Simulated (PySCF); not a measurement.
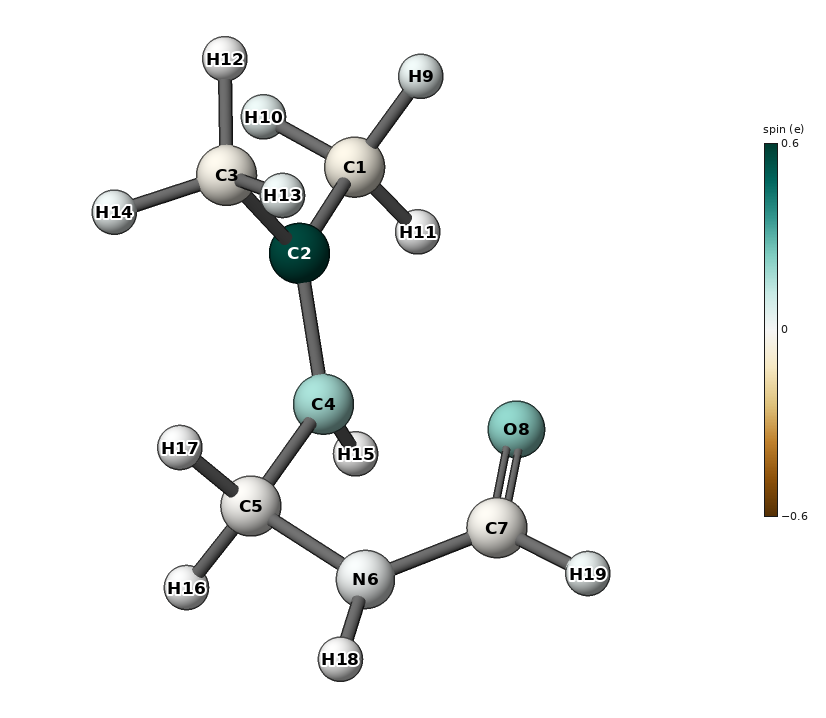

Atoms are coloured by their Mulliken spin populations. The species has charge +1 and is a spin doublet. The computed structure is the end point of a GFN2-xTB optimisation. No frequency run is at hand to confirm it as a minimum. Properties computed with UKS B3LYP, pcH-1 on C H N O, non-relativistic (PySCF 2.14.0).

Q: Which atom carries the largest spin population?

A: C2 (0.56 e).

Q: Which atom has the lowest spin population?

A: C1, C3 (−0.04 e); a negative value comes from spin polarisation.

Give the Mulliken spin populations atom by atom.

| atom | value (e) |
| --- | --- |
| C1 | −0.04 |
| C2 | 0.56 |
| C3 | −0.04 |
| C4 | 0.17 |
| C5 | −0.01 |
| N6 | 0.01 |
| C7 | −0.02 |
| O8 | 0.21 |
| H9 | 0.03 |
| H10 | 0.04 |
| H11 | 0.00 |
| H12 | 0.00 |
| H13 | 0.03 |
| H14 | 0.03 |
| H15 | 0.00 |
| H16 | 0.00 |
| H17 | 0.00 |
| H18 | 0.00 |
| H19 | 0.03 |

Mulliken values depend strongly on the basis set.

The PySCF run behind this (19 atoms in its input) took 1.8 min on one thread of Intel Xeon Platinum 8259CL, with a peak memory of 0.97 GiB. The host was shared, so the time is rough.
